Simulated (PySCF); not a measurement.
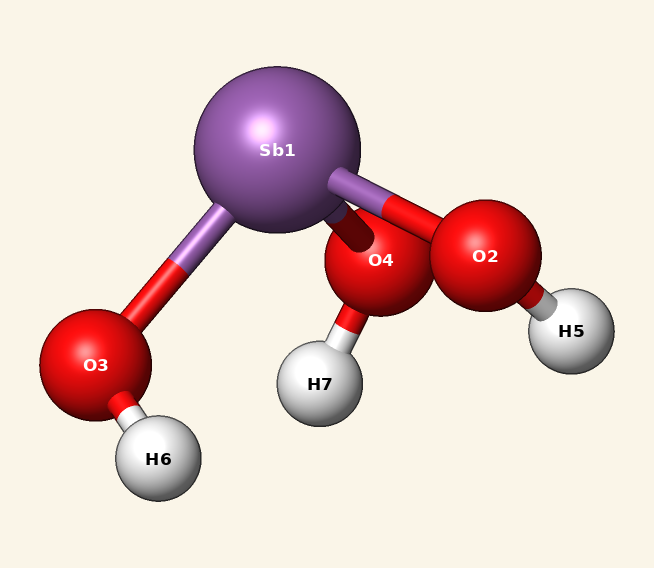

Every bond is drawn as one stick. The geometry was computed by an optimisation with PBE0/def2-SVP with core potentials. Level of theory: PBE0/def2-SVP, core potentials on Sb (PySCF 2.14.0).

List the Mayer bond orders of Sb1–O2, O2–H5 (one bond of each equivalent set).

```
  bond  Mayer order  length (Å)
Sb1–O2         0.94       1.985
 O2–H5         0.96       0.968
```

Time and hardware: the PySCF run behind this (7 atoms in its input) needed 27 s of wall time on 4 threads (processor not recorded).
